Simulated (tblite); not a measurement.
Relaxed scan, with input and output: C4H7NSSi

System: C4H7NSSi, SMILES C=CC[Si@H](S)C#N.
Method: GFN2-xTB relaxed scan under a harmonic restraint, gas phase (tblite 0.8.0).

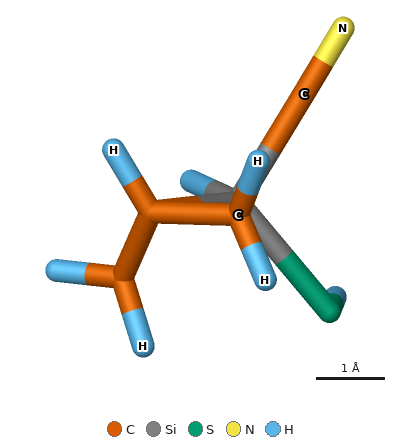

Figure 1. The structure as given in the input (stick view, seen at a tilt). Bond lengths as drawn: C–C 1.40 to 1.41 Å, C–H 1.08 Å, C–N 1.15 Å, C–Si 1.89 to 2.07 Å, H–S 1.32 Å, H–Si 1.49 Å and S–Si 2.15 Å.

## Input
```
{"job": {"xc": "GFN2-xTB", "basis": "xTB", "coordinate": [["d", [3, 2], 1], ["d", [3, 0], -1]], "kind": "drive"}, "charge": 0, "multiplicity": 1}
C      1.148466     0.803898     0.547886
C      1.284159    -0.540175     0.139705
C      0.891700    -0.943406    -1.140214
Si    -0.743302    -0.119488     0.033500
S     -1.381952     1.446105    -1.295984
C     -1.411786     0.233435     1.769068
N     -1.815965     0.440045     2.821476
H      1.359685     1.573307    -0.180100
H      1.421839     1.061197     1.558609
H      1.422869    -1.297447     0.898812
H      1.069843    -0.274892    -1.967680
H      0.944638    -1.991091    -1.387314
H     -1.574028    -1.325185    -0.221672
H     -2.582654     0.933070    -1.492550
```

The first line tells a small driver script what to run in tblite; the rest is the geometry in Å.

Run on 1 CPU thread, shared host.

Launched with:
```bash
OMP_NUM_THREADS=1 python <driver script> task.json out
```

## What the program printed
```
point  coordinate     E/eV
  0      0.238     -541.81531
  1      0.420     -542.17427
  2      0.561     -542.44101
  3      0.702     -542.67717
  4      0.839     -542.85256
  5      0.976     -542.97780
  6      1.116     -543.06551
  7      1.254     -543.10096
```

## Results in brief

| quantity | value |
| --- | --- |
| outcome | converged |
| wall time | 3.3 s |
| peak memory | 0.19 GiB |

Hardware: one thread of Arm Neoverse N1. The machine was shared with other jobs.
